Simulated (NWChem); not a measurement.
## Si$_{2}$H$_{3}$BrO: energy and gradient calculation

System: Si$_{2}$H$_{3}$BrO, SMILES [SiH3]O[Si]Br.
Method: B3LYP/6-31G*, RKS (NWChem 7.3.0).

The geometry comes from this level: PBE0-D4/def2-TZVP.

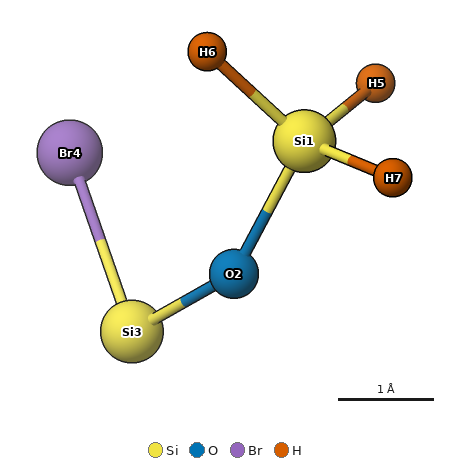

Figure 1. The structure as given in the input (ball-and-stick view, seen at a tilt; atoms are numbered from 1 in the order of the input). Bond lengths as drawn: Br–Si 2.29 Å, H–Si 1.48 Å and O–Si 1.63 to 1.66 Å.

### The input
```python
from ase import Atoms
from ase.calculators.nwchem import NWChem

molecule = Atoms(['Si', 'O', 'Si', 'Br', 'H', 'H', 'H'], positions=[
    [0.237200, 0.902100, 0.028100],
    [0.769300, -0.619800, 0.436900],
    [0.398600, -2.202700, 0.389600],
    [-1.642300, -2.173200, -0.654500],
    [0.043500, 0.982900, -1.438600],
    [-1.032900, 1.188800, 0.735200],
    [1.287800, 1.853900, 0.457600],
])

calc = NWChem(
    label='test',
    theory='dft',
    memory='2200 mb',
    basis='6-31G*',
    dft={'xc': 'b3lyp', 'mult': '1', 'grid': 'fine', 'convergence': 'energy 1e-08', 'iterations': '100', 'mulliken': None, 'print': 'low'},
)
molecule.calc = calc

forces = molecule.get_forces()
print(f"energy = {molecule.get_potential_energy():.6f} eV")
print("forces (eV/A):")
for s, f in zip(molecule.symbols, forces):
    print(f"{s:2s} {f[0]:10.5f} {f[1]:10.5f} {f[2]:10.5f}")
```

### File test.nwi
```
title "test"

permanent_dir test

scratch_dir test

start test

geometry units angstrom nocenter noautosym noautoz
  Si 2.3719999999999999e-01 9.0210000000000001e-01 2.8100000000000000e-02
  O  7.6929999999999998e-01 -6.1980000000000002e-01 4.3690000000000001e-01
  Si 3.9860000000000001e-01 -2.2027000000000001e+00 3.8960000000000000e-01
  Br -1.6423000000000001e+00 -2.1732000000000000e+00 -6.5449999999999997e-01
  H  4.3499999999999997e-02 9.8290000000000000e-01 -1.4386000000000001e+00
  H  -1.0328999999999999e+00 1.1888000000000001e+00 7.3519999999999996e-01
  H  1.2878000000000001e+00 1.8539000000000001e+00 4.5760000000000001e-01
end

memory 2200 mb

basis noprint
   * library 6-31G*
end

dft
  xc b3lyp
  mult 1
  grid fine
  convergence energy 1e-08
  iterations 100
  mulliken
  print low
end

task dft gradient
```

Launch command:
```bash
export ASE_NWCHEM_COMMAND="nwchem PREFIX.nwi > PREFIX.nwo"
python run.py
```

### The program's output
```
energy = -87892.588212 eV
forces (eV/A):
Si   -0.11081    0.57037   -0.10953
O     0.30894    0.06844    0.15077
Si    0.22657   -0.68643    0.17725
Br   -0.40130   -0.07996   -0.19679
H    -0.00586    0.04247   -0.01851
H    -0.01568    0.04448    0.00005
H    -0.00190    0.04057   -0.00319
```

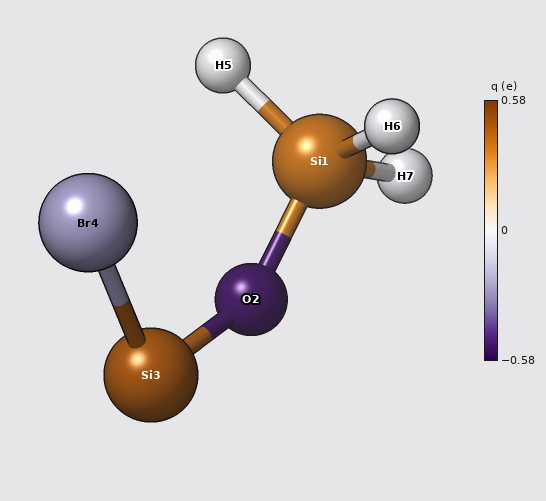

Figure 2. Löwdin charges, as the colour of each atom (ball-and-stick view, seen at a tilt; atoms are numbered from 1 in the order of the input). By element: Si +0.41 to +0.49, O −0.55, Br −0.25 and H −0.04 to −0.02 e.

### Key numbers

| quantity | value |
| --- | --- |
| outcome | converged |
| total energy | −3229.993067 hartree |
| largest force | 0.744 eV/Å |
| hardware | 1 thread of Intel Xeon @ 2.90GHz (Ice Lake), 16 GiB of memory available, shared host |
| wall time | 40 s |
| peak memory | 0.13 GiB |
